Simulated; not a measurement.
**Y3Cu3B2P3: a trial structure relaxed**

Aim: relax a trial structure of Y3Cu3B2P3 and see where it ends.

Computed with an electronic-structure code (DFT PBE, scalar-relativistic, plane waves, PAW, unless a step's input says otherwise).

**1. The structure to begin with**

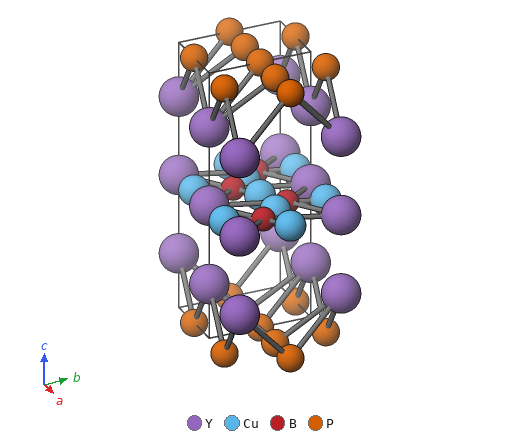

The starting structure, seen slightly off an axis (yttrium purple, copper blue, boron red, phosphorus orange). 2×1×1 cells are drawn. Atoms on the faces are drawn again on the opposite ones.

Structure file:

```cif
data_structure
_symmetry_space_group_name_H-M 'P 1'
_symmetry_Int_Tables_number 1
_cell_length_a 4.8619
_cell_length_b 4.8619
_cell_length_c 9.5946
_cell_angle_alpha 90.000
_cell_angle_beta 90.000
_cell_angle_gamma 120.000
_cell_volume 196.41
loop_
_atom_site_label
_atom_site_type_symbol
_atom_site_fract_x
_atom_site_fract_y
_atom_site_fract_z
_atom_site_occupancy
Y1 Y 0.00000 0.00000 0.20429 1
Y2 Y 0.00000 0.00000 0.79571 1
Y3 Y 0.00000 0.00000 0.50000 1
Cu1 Cu 0.50000 0.00000 0.50000 1
Cu2 Cu 0.00000 0.50000 0.50000 1
Cu3 Cu 0.50000 0.50000 0.50000 1
B1 B 0.33333 0.66667 0.50000 1
B2 B 0.66667 0.33333 0.50000 1
P1 P 0.50000 0.00000 0.00000 1
P2 P 0.00000 0.50000 0.00000 1
P3 P 0.50000 0.50000 0.00000 1
```

The cell is invented: random cell by space group and Wyckoff sites (P6/mmm, No. 191). Lengths come from tabulated atomic sizes and are only a guess.

**2. A first look at the guess**

Input file input.yaml:

```yaml
crystal:
  lattice:
    - [4.86185395, 0.0, 0.0]
    - [-2.43092698, 4.21048903, 0.0]
    - [0.0, 0.0, 9.5946105]
  atoms:
    - { symbol: "Y", position: [0.0, 0.0, 0.20428795] }
    - { symbol: "Y", position: [0.0, 0.0, 0.79571205] }
    - { symbol: "Y", position: [0.0, 0.0, 0.5] }
    - { symbol: Cu, position: [0.5, 0.0, 0.5] }
    - { symbol: Cu, position: [0.0, 0.5, 0.5] }
    - { symbol: Cu, position: [0.5, 0.5, 0.5] }
    - { symbol: B, position: [0.33333333, 0.66666667, 0.5] }
    - { symbol: B, position: [0.66666667, 0.33333333, 0.5] }
    - { symbol: P, position: [0.5, 0.0, 0.0] }
    - { symbol: P, position: [0.0, 0.5, 0.0] }
    - { symbol: P, position: [0.5, 0.5, 0.0] }
basis:
  ecutwfc: 420
kpoints:
  mp_grid: { grid: [6, 6, 2] }
hamiltonian:
  xc: pbe
scf:
  occupations: { method: gaussian, width: 0.1 }
  lower_state_search: "off"
output:
  forces: true
  stress: true
  eigenvalues: true
```

The run is started by

```sh
$ dft run input.yaml --threads 1 --pin off --max-ram 2560MiB --backend cpu --events-out ev --progress --plain --runs-dir out
```

The log of the run (excerpt; [...] marks lines left out):

```text
[...]
SCF converged after 13 iterations
Free energy (F): -33967.557371 eV
[...]
E sigma→0 (E₀):  -33967.526393 eV
Entropy (-TS):   -0.061956 eV (-5.632 meV/atom)
Fermi energy:    10.807115 eV
[...]
--- Forces (eV/Å), atoms counted from 1 ---
  atom   1  Y      0.00000000     0.00000000    -3.09044642
  atom   2  Y      0.00000000     0.00000000     3.09044642
  atom   3  Y      0.00000000    -0.00000000     0.00000000
  atom   4  Cu     0.00000000     0.00000000     0.00000000
  atom   5  Cu     0.00000000    -0.00000000     0.00000000
  atom   6  Cu     0.00000000     0.00000000     0.00000000
  atom   7  B     -0.00000000     0.00000000     0.00000000
  atom   8  B      0.00000000    -0.00000000     0.00000000
[...]
--- Stress (GPa, compression-positive) ---
       95.506679      -0.000000       0.000000
        0.000000      95.506679       0.000000
        0.000000       0.000000      -1.429063
  P = ⅓ Tr σ = 63.1948 GPa (631.948 kbar)
--- Band table (eV; the first three rows and the last of 14) ---
[...]
```

It took 33 s on 1 thread of Arm Neoverse N1, shared host; peak memory 0.52 GiB.

Read-out: pressure 63.2 GPa, largest force 3.09 eV/Å, gap on this mesh none (metal). A cheap, loose relaxation comes first.

**3. Rough relaxation on the coarse mesh**

Edit input.yaml of step 2 so:

```diff
@@ -30 +30,6 @@
   eigenvalues: true
+relax:
+  adjacent_minimum: "off"
+  f_tol: 0.04
+  max_steps: 70
+  cell: { stress_tol: 0.4 }
```

The run is started by

```sh
$ dft run input.yaml --threads 1 --pin off --max-ram 2560MiB --backend cpu --events-out ev --progress --plain --runs-dir out
```

The log of the run:

```text
Warning: RAYON_NUM_THREADS=1 ignored (pool sized by the plan → 1); use --threads N
Engine: dft, aarch64-unknown-linux-gnu
Pseudopotentials: kind: paw
Pseudopotential: Y, paw, valence charge 11, recommended cutoff 420 eV (normal), Y.paw
Pseudopotential: Cu, paw, valence charge 19, recommended cutoff 420 eV (normal), Cu.paw
Pseudopotential: B, paw, valence charge 3, recommended cutoff 420 eV (normal), B.paw
Pseudopotential: P, paw, valence charge 5, recommended cutoff 420 eV (normal), P.paw
Functional definition: PBE
  parameter kappa = 0.804
  parameter beta = 0.06672455060314922
  exchange = pbe_x(kappa = kappa, mu = beta*pi^2/3)
  correlation = pbe_c(beta = beta)
Crystal: 11 atoms, lattice volume = 196.409 Å³
Basis set: ecut = 420 eV, 3807 PW (Γ), exchange–correlation on 72×72×144 points (8 copies of the dense FFT grid, shifted against one another)
Bands: 67, of which v1, the nominal top of the filled ones, is band 56 counted from 1 (55 counted from 0)
Symmetry: 24 space group operations
Space group: P6/mmm (ITA 191), of the structure as read, at distance tolerance 5.8e-5 Å
k-points: 14 of 72
Non-local potential: Y, projectors of the file, l = 0: 3, l = 1: 2, l = 2: 2, l = 3: 1
Non-local potential: Cu, projectors of the file, l = 0: 3, l = 1: 2, l = 2: 3, l = 3: 1
Non-local potential: B, projectors of the file, l = 0: 2, l = 1: 2, l = 2: 1
Non-local potential: P, projectors of the file, l = 0: 2, l = 1: 2, l = 2: 2
PAW form: soft (Blöchl's): semilocal exchange-correlation on the pseudo side does not see the compensation charge
PAW one-centre angular grid: Y, 590 points (default); XC on 64 Gauss nodes
PAW one-centre angular grid: Cu, 590 points (default); XC on 64 Gauss nodes
PAW one-centre angular grid: B, 110 points (default); XC on 64 Gauss nodes
PAW one-centre angular grid: P, 110 points (default); XC on 64 Gauss nodes
Initial density: superposition of atomic densities (neutral atoms: chi_scale 0, normalization atom), corrected by the library's trained network
Initial wavefunctions: pseudopotential atomic-orbital guess
Functional: x = pbe(κ = 0.804, μ = 0.2195149727645171), c = pbe(β = 0.06672455060314922)
SCF iter   1: F=—  HF=-33968.149420 eV  |F-HF|=—  |Δ(HF+E_count)|=         —  Δρ=1.64e-2  dr2=5.80e0  ethr=1.77e-3  ⟨swp⟩=7.9  Hψ=3936  notcnv=0
preconditioner: auto → LDOS  [metal: Δε(μ)=0.050 eV  Ē_g=11.348 eV  σ=0.100 eV  W_gap=0.27  n_scr=48 (ndim 8)  ℏωp=23.8 eV  f_vac=0.046  D(μ)=8.60/eV (n_scr^D=68)  β→1.0]
SCF iter   2: F=—  HF=-33967.745474 eV  |F-HF|=—  |Δ(HF+E_count)|=   4.04e-1  Δρ=1.57e-2  dr2=3.40e0  ethr=1.77e-3  ⟨swp⟩=3.0  Hψ=1720  notcnv=0  defer=42
SCF iter   3: F=—  HF=-33967.606237 eV  |F-HF|=—  |Δ(HF+E_count)|=   1.39e-1  Δρ=7.33e-3  dr2=7.71e-1  ethr=1.77e-3  ⟨swp⟩=2.8  Hψ=1606  notcnv=0  defer=44
SCF iter   4: F=—  HF=-33967.560246 eV  |F-HF|=—  |Δ(HF+E_count)|=   4.60e-2  Δρ=4.05e-3  dr2=1.32e-1  ethr=6.95e-4  ⟨swp⟩=1.5  Hψ=920  notcnv=0  defer=44
SCF iter   5: F=—  HF=-33967.561137 eV  |F-HF|=—  |Δ(HF+E_count)|=   8.91e-4  Δρ=4.10e-3  dr2=3.12e-2  ethr=1.19e-4  ⟨swp⟩=1.5  Hψ=900  notcnv=0  defer=44
SCF iter   6: F=—  HF=-33967.558809 eV  |F-HF|=—  |Δ(HF+E_count)|=   2.33e-3  Δρ=2.21e-3  dr2=3.92e-2  ethr=2.81e-5  ⟨swp⟩=2.0  Hψ=1473  notcnv=0  defer=40
SCF iter   7: F=—  HF=-33967.557347 eV  |F-HF|=—  |Δ(HF+E_count)|=   1.46e-3  Δρ=7.68e-4  dr2=3.96e-3  ethr=2.81e-5  ⟨swp⟩=1.8  Hψ=949  notcnv=0  defer=40
SCF iter   8: F=—  HF=-33967.557492 eV  |F-HF|=—  |Δ(HF+E_count)|=   1.45e-4  Δρ=4.13e-4  dr2=2.57e-3  ethr=3.57e-6  ⟨swp⟩=2.0  Hψ=1021  notcnv=0  defer=40
SCF iter   9: F=—  HF=-33967.557443 eV  |F-HF|=—  |Δ(HF+E_count)|=   4.93e-5  Δρ=2.97e-4  dr2=1.75e-3  ethr=2.32e-6  ⟨swp⟩=1.0  Hψ=896  notcnv=0  defer=40
SCF iter  10: F=—  HF=-33967.557379 eV  |F-HF|=—  |Δ(HF+E_count)|=   6.41e-5  Δρ=7.17e-5  dr2=4.81e-5  ethr=1.57e-6  ⟨swp⟩=1.1  Hψ=899  notcnv=0  defer=40
SCF iter  11: F=—  HF=-33967.557371 eV  |F-HF|=—  |Δ(HF+E_count)|=   7.98e-6  Δρ=1.76e-5  dr2=9.12e-7  ethr=4.33e-8  ⟨swp⟩=2.0  Hψ=994  notcnv=0  defer=40
SCF iter  12: F=—  HF=-33967.557371 eV  |F-HF|=—  |Δ(HF+E_count)|=   5.74e-8  Δρ=1.17e-5  dr2=3.69e-7  ethr=8.22e-10  ⟨swp⟩=2.1  Hψ=1374  notcnv=0  defer=40
SCF iter  13: F=-33967.557371 eV  HF=-33967.557371 eV  |F-HF|=2.98e-8  |Δ(HF+E_count)|=   2.31e-8  Δρ=3.72e-6  dr2=2.82e-8  ethr=9.01e-11  ⟨swp⟩=10.9  Hψ=3996  notcnv=0
SCF 1 converged in 13 iterations: F = -33967.557371 eV  dr2 = 2.82e-8
relax step   1: F+E_penalty+E_count = -33967.55737057 eV  Δ(F+E_penalty+E_count) = +0.000e0 eV  max|allowed force component| = 3.090e0 eV/Å  Δτ_max = 0.0000 Å  P = +63.195 GPa  Ω = 196.409 Å³  (13 SCF iters, dr2 threshold 1.00e-7 eV, accepted)
[... from here on, the SCF cycles and remarks between the steps are left out ...]
relax step   2: F+E_penalty+E_count = -33977.31322061 eV  Δ(F+E_penalty+E_count) = -9.756e0 eV  max|allowed force component| = 2.848e0 eV/Å  Δτ_max = 0.0944 Å  P = +39.820 GPa  Ω = 215.080 Å³  energy of the carried Pulay correction = -8.875e-3 eV  (12 SCF iters, dr2 threshold 1.10e-6 eV, accepted)
relax step   3: F+E_penalty+E_count = -33983.83331794 eV  Δ(F+E_penalty+E_count) = -6.520e0 eV  max|allowed force component| = 2.222e0 eV/Å  Δτ_max = 0.1133 Å  P = +22.727 GPa  Ω = 235.246 Å³  energy of the carried Pulay correction = -1.760e-2 eV  (10 SCF iters, dr2 threshold 1.10e-6 eV, accepted)
relax step   4: F+E_penalty+E_count = -33987.69320145 eV  Δ(F+E_penalty+E_count) = -3.860e0 eV  max|allowed force component| = 1.348e0 eV/Å  Δτ_max = 0.1498 Å  P = +11.141 GPa  Ω = 255.722 Å³  energy of the carried Pulay correction = -2.568e-2 eV  (11 SCF iters, dr2 threshold 1.10e-6 eV, accepted)
relax step   5: F+E_penalty+E_count = -33989.10739008 eV  Δ(F+E_penalty+E_count) = -1.414e0 eV  max|allowed force component| = 7.708e-1 eV/Å  Δτ_max = 0.1955 Å  P = +2.558 GPa  Ω = 279.817 Å³  energy of the carried Pulay correction = -3.431e-2 eV  (10 SCF iters, dr2 threshold 1.10e-6 eV, accepted)
relax step   6: F+E_penalty+E_count = -33989.20421032 eV  Δ(F+E_penalty+E_count) = -9.682e-2 eV  max|allowed force component| = 1.252e-1 eV/Å  Δτ_max = 0.0602 Å  P = +0.093 GPa  Ω = 286.764 Å³  energy of the carried Pulay correction = -3.664e-2 eV  (9 SCF iters, dr2 threshold 1.10e-6 eV, accepted)
relax step   7: F+E_penalty+E_count = -33989.20621985 eV  Δ(F+E_penalty+E_count) = -2.010e-3 eV  max|allowed force component| = 1.074e-2 eV/Å  Δτ_max = 0.0074 Å  P = -0.009 GPa  Ω = 286.690 Å³  energy of the carried Pulay correction = -3.662e-2 eV  (7 SCF iters, dr2 threshold 9.79e-7 eV, accepted)
relax step   8: F+E_penalty+E_count = -33989.83551418 eV  Δ(F+E_penalty+E_count) = -6.293e-1 eV  max|allowed force component| = 8.027e-3 eV/Å  Δτ_max = 0.0000 Å  P = +3.108 GPa  Ω = 286.690 Å³  stress off target by 4.16e0 GPa  SCF on the basis re-selected at this cell (its energy is not comparable with the rows above)  (11 SCF iters)
relax step   9: F+E_penalty+E_count = -33989.98565429 eV  Δ(F+E_penalty+E_count) = -1.501e-1 eV  max|allowed force component| = 2.500e-4 eV/Å  Δτ_max = 0.0160 Å  P = +1.135 GPa  Ω = 298.556 Å³  energy of the carried Pulay correction = -2.738e-3 eV  (9 SCF iters, dr2 threshold 1.10e-6 eV, accepted)
relax step  10: F+E_penalty+E_count = -33990.01074099 eV  Δ(F+E_penalty+E_count) = -2.509e-2 eV  max|allowed force component| = 1.036e-4 eV/Å  Δτ_max = 0.0115 Å  P = +0.095 GPa  Ω = 306.434 Å³  energy of the carried Pulay correction = -5.261e-3 eV  (8 SCF iters, dr2 threshold 1.10e-6 eV, accepted)
relax step  11: F+E_penalty+E_count = -33990.01522357 eV  Δ(F+E_penalty+E_count) = -4.483e-3 eV  max|allowed force component| = 5.260e-4 eV/Å  Δτ_max = 0.0000 Å  P = +0.083 GPa  Ω = 306.434 Å³  stress off target by 9.96e-2 GPa  SCF on the basis re-selected at this cell (its energy is not comparable with the rows above)  (8 SCF iters)
basis re-selected at this cell: Δ(F+E_penalty+E_count) = -4.483e-3 eV, ΔP = -0.012 GPa vs the last step (what re-selecting the basis moved, of the pressure what is left beyond the Pulay correction that the steps carried, after the strain that the cell walked since its last selection, with what the two solves' SCF thresholds leave and, on support functions, any second-order correction that the steps lacked; it is no measure of the basis error at this ecutwfc). This SCF's stress stands 9.96e-2 GPa from its target on what of the cell is left free (relax.cell.stress_tol is 4.00e-1 GPa) and its largest allowed force component is 5.26e-4 eV/Å (relax.f_tol is 4.00e-2 eV/Å): within both
SCF converged after 8 iterations
Free energy (F): -33990.015224 eV
Harris-Foulkes:  -33990.015224 eV  (|F-HF|=1.78e-9)
Internal energy: -33989.964927 eV  (E = F + TS)
E sigma→0 (E₀):  -33989.990075 eV
Entropy (-TS):   -0.050296 eV (-4.572 meV/atom)
Fermi energy:    5.220381 eV
--- Per-component energies (eV) ---
  E_band       = -2292.532144
  E_kinetic    = 2094.221821
  E_local      = -27687.490525  (includes V_loc(G=0)·N_el)
  E_nonlocal   = 1429.263913
  E_hartree    = 12283.601346
  E_xc         = -1024.745284
  E_vxc        = -1185.309716  (∫ρ·V_xc dr)
  E_paw        = -15311.705948  (= ΣΔE_a)
  E_vpaw       = -1510.423813  (= ΣTr[D̂ρ^β])
  E_aug_tail   = 0.000851  (compensation charges beyond the density's cutoff)
  E_ewald      = -5773.111101
  E_smearing   = -0.050296  (= −TS)
  E_closure    = 0.000000  (closes the sum)
  Σ components = -33990.015224   (vs F -33990.015224, Δ=0.00e0)
--- Forces (eV/Å), atoms counted from 1 ---
  atom   1  Y      0.00000000     0.00000000     0.00052604
  atom   2  Y      0.00000000     0.00000000    -0.00052604
  atom   3  Y      0.00000000    -0.00000000     0.00000000
  atom   4  Cu     0.00000000    -0.00000000     0.00000000
  atom   5  Cu    -0.00000000     0.00000000     0.00000000
  atom   6  Cu     0.00000000    -0.00000000     0.00000000
  atom   7  B      0.00000000     0.00000000     0.00000000
  atom   8  B      0.00000000    -0.00000000     0.00000000
  atom   9  P      0.00000000     0.00000000     0.00000000
  atom  10  P     -0.00000000     0.00000000     0.00000000
  atom  11  P     -0.00000000     0.00000000     0.00000000
  max |Σ_I F_I| component: 1.85e-17 eV/Å
--- Stress (GPa, compression-positive) ---
        0.099639      -0.000000       0.000000
        0.000000       0.099639       0.000000
        0.000000       0.000000       0.050645
  P = ⅓ Tr σ = 0.0833 GPa (0.833 kbar)
--- Band table (eV; the first three rows and the last of 14) ---
  k-point 0: bands = ["-108.2251", "-108.2244", "-108.2244", "-66.0807", "-66.0717", "-66.0717", "-65.3964", "-65.3964", "-65.3923", "-65.2891", "-65.2880", "-65.2880", "-38.3973", "-38.3061", "-37.9126", "-18.6682", "-18.3365", "-18.3365", "-18.2423", "-18.2423", "-18.0780", "-17.8630", "-17.8630", "-17.8034", "-5.5137", "-3.9844", "-2.7512", "-2.7512", "-0.8843", "-0.8843", "-0.3816", "0.3862", "0.8990", "1.0934", "1.0934", "1.2866", "1.6282", "1.6282", "1.8952", "1.8952", "2.0368", "2.0746", "2.0746", "2.0796", "2.2386", "2.2386", "2.3350", "2.4061", "3.9427", "3.9427", "3.9801", "4.1077", "4.1077", "4.1532", "4.9135", "4.9135", "6.6174", "6.6174", "6.6247", "7.0845", "7.0845", "7.3670", "7.4176", "7.4636", "7.4636", "7.5678", "8.6808"]
[... 3 lines left out ...]
--- Relaxed structure (9 steps of the walk, 9 accepted, 2 SCFs on fresh bases) ---
  F+E_penalty+E_count = -33990.01522357 eV   max|allowed force component| = 5.260e-4 eV/Å   (the final SCF, on the basis selected at the relaxed cell)
  cell:  # Å, volume = 306.4342 Å³
    - [5.974420269852692, 3.5473433560339787e-9, 0.0]
    - [-2.987210137998435, 5.173999724803441, 0.0]
    - [0.0, 0.0, 9.913226953893622]
  atoms:
    - { symbol: Y, position: [2.042240878141441e-34, 6.19087773752476e-35, 0.1492737685863918] }
    - { symbol: Y, position: [-6.905716978011152e-34, 1.4207506799144132e-34, 0.8507262314136081] }
    - { symbol: Y, position: [-1.3764536668761166e-34, 2.879402482991252e-35, 0.5] }
    - { symbol: Cu, position: [0.5, 0.0, 0.5] }
    - { symbol: Cu, position: [0.0, 0.5, 0.5] }
    - { symbol: Cu, position: [0.5, 0.49999999999999994, 0.5] }
    - { symbol: B, position: [0.3333333333333333, 0.6666666666666666, 0.5] }
    - { symbol: B, position: [0.6666666666666666, 0.3333333333333333, 0.5] }
    - { symbol: P, position: [0.5, 0.0, -3.94476797188696e-19] }
    - { symbol: P, position: [0.0, 0.5, -3.94476797188696e-19] }
    - { symbol: P, position: [0.5, 0.49999999999999994, -3.94476797188696e-19] }
```

Run time: 6.9 min. Hardware: 1 thread of Arm Neoverse N1, shared host; peak memory 0.66 GiB.

The steps of the relaxation:

```csv
step,E - E(step 1) (eV/cell),largest force component (eV/Å),pressure (GPa),volume (Å³)
1,0.0000,3.0904,63.19,196.41
2,-9.7558,2.8479,39.82,215.08
3,-16.2759,2.2217,22.73,235.25
4,-20.1358,1.3478,11.14,255.72
5,-21.5500,0.7708,2.56,279.82
6,-21.6468,0.1252,0.09,286.76
7,-21.6488,0.0107,-0.01,286.69
8,-22.2781,0.0080,3.11,286.69
9,-22.4283,0.0003,1.14,298.56
10,-22.4534,0.0001,0.09,306.43
11,-22.4579,0.0005,0.08,306.43
```

Step 1 is the start. Steps 8, 11 each repeat the geometry before them on a plane-wave basis chosen anew, so the energy can jump there without any move.

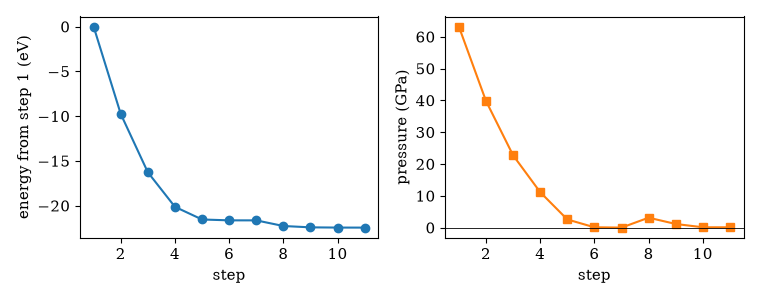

Energy and pressure along the relaxation.

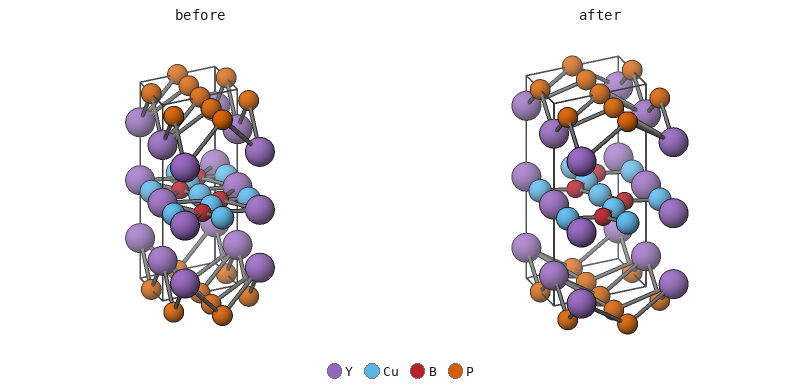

The structure before (left) and after (right) the relaxation, drawn at the same scale.

|  | before | after | change |
| --- | --- | --- | --- |
| a (Å) | 4.862 | 5.974 | +22.9 % |
| b (Å) | 4.862 | 5.974 | +22.9 % |
| c (Å) | 9.595 | 9.913 | +3.3 % |
| volume (Å³/atom) | 17.86 | 27.86 | +56.0 % |
| shortest distance (Å) | 1.403 | 1.725 | +22.9 % |
| space group (0.01 Å) | P6/mmm | P6/mmm | same |

The run keeps the 24 symmetry operations of the start, so it could not have lowered the symmetry.

[end of part 1 of 2]
